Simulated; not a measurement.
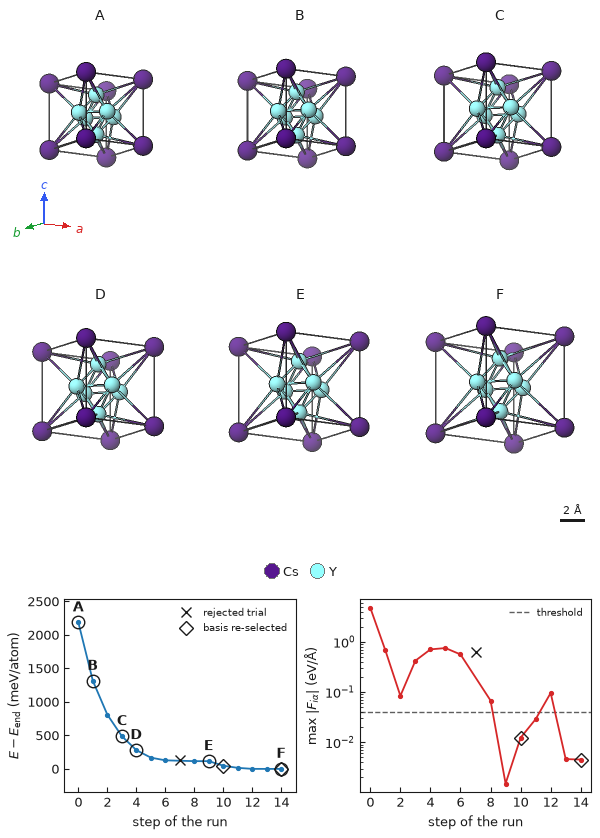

Frames of a relaxation of a crystal of CsY6 (a generated structure, set up in Pm-3m) (coarse preliminary run), marked on the history of the run. A ball-and-stick model of the cell of the calculation, seen from a free direction.

Computed with DFT PBE, scalar-relativistic, plane waves, PAW.

Input file:
```yaml
crystal:
  lattice:
    - [5.82604929, 0.0, 0.0]
    - [0.0, 5.82604929, 0.0]
    - [0.0, 0.0, 5.82604929]
  atoms:
    - { symbol: Cs, position: [0.0, 0.0, 0.0] }
    - { symbol: "Y", position: [0.5, 0.5, 0.2] }
    - { symbol: "Y", position: [0.5, 0.5, 0.8] }
    - { symbol: "Y", position: [0.2, 0.5, 0.5] }
    - { symbol: "Y", position: [0.8, 0.5, 0.5] }
    - { symbol: "Y", position: [0.5, 0.2, 0.5] }
    - { symbol: "Y", position: [0.5, 0.8, 0.5] }
basis:
  ecutwfc: 420
kpoints:
  mp_grid: { grid: [4, 4, 4] }
hamiltonian:
  xc: pbe
scf:
  occupations: { method: gaussian, width: 0.1 }
  lower_state_search: "off"
output:
  forces: true
  stress: true
  eigenvalues: true
relax:
  adjacent_minimum: "off"
  f_tol: 0.04
  max_steps: 70
  cell: { stress_tol: 0.4 }
```

Run as
```bash
dft run input.yaml --threads 1 --pin off --max-ram 2048MiB --backend cpu --events-out ev --progress --plain --runs-dir out
```

Question: What happens along the run?

Answer: The largest moves relative to the cell, 0.076 Å, are those of Y2, Y3, Y4, Y5, Y6 and Y7. Y2 goes along +c. Cs stays in place. Cell: a = b = c 5.826 → 8.004 Å (+37.4 %). Volume +159.3 %. Among the contacts that change: Cs1–Y2 4.281 → 5.903 Å, Y2–Y3 3.496 → 4.650 Å, Y2–Y3 (another image) 2.330 → 3.354 Å, Y2–Y4 2.472 → 3.288 Å. The space group stays Pm-3m (No. 221). The energy falls by 2186 meV per atom in 11 accepted moves (14 points after the start). The largest force component goes from 4.8 to 0.0045 eV/Å. Pressure: 34.77 GPa at the start and −0.01 GPa at the end. The line search rejected the trial step at point 7 of the run, counted from 0. The SCF was repeated twice at an unchanged geometry on a basis and grid sized afresh for the cell, which shifted the energy by 68.6 meV per atom at most. Cost: 2.6 min on 1 thread of Arm Neoverse V1, on a shared host, peak memory 0.68 GiB. Energy changes below include the shifts from bases selected anew. From step 0 to 1: Y atoms move most (0.06 Å), volume +15.5 %, energy −873 meV per atom. From step 1 to 3: Y atoms move most (0.03 Å), volume +30.2 %, energy −825 meV per atom. From step 3 to 4: volume +13.3 %, energy −208 meV per atom. From step 4 to 9: Y atoms move most (0.11 Å), volume +25.8 %, energy −164 meV per atom. From step 9 to 14: Y atoms move most (0.08 Å), volume +21.0 %, energy −115 meV per atom.

```
step  E − E(0), meV/atom  largest force component, eV/Å  pressure, GPa  volume, Å³/atom                      note
   0                0.00                         4.7707          34.77           28.250                          
   1             -872.88                         0.6807          21.29           32.620                          
   2            -1377.56                         0.0843          13.06           37.378                          
   3            -1698.10                         0.4228           7.81           42.461                          
   4            -1906.48                         0.7097           4.12           48.117                          
   5            -2018.14                         0.7547           1.39           54.254                          
   6            -2058.33                         0.5629           0.00           58.954                          
   7            -2058.05                         0.6323           0.94           59.245                  rejected
   8            -2070.34                         0.0681           0.11           59.923                          
   9            -2070.80                         0.0015          -0.01           60.552                          
  10            -2139.35                         0.0123           1.35           60.552  same geometry, new basis
  11            -2170.63                         0.0289           0.66           65.576                          
  12            -2185.73                         0.0961           0.09           73.089                          
  13            -2186.11                         0.0046          -0.01           73.262                          
  14            -2186.20                         0.0045          -0.01           73.262  same geometry, new basis
```
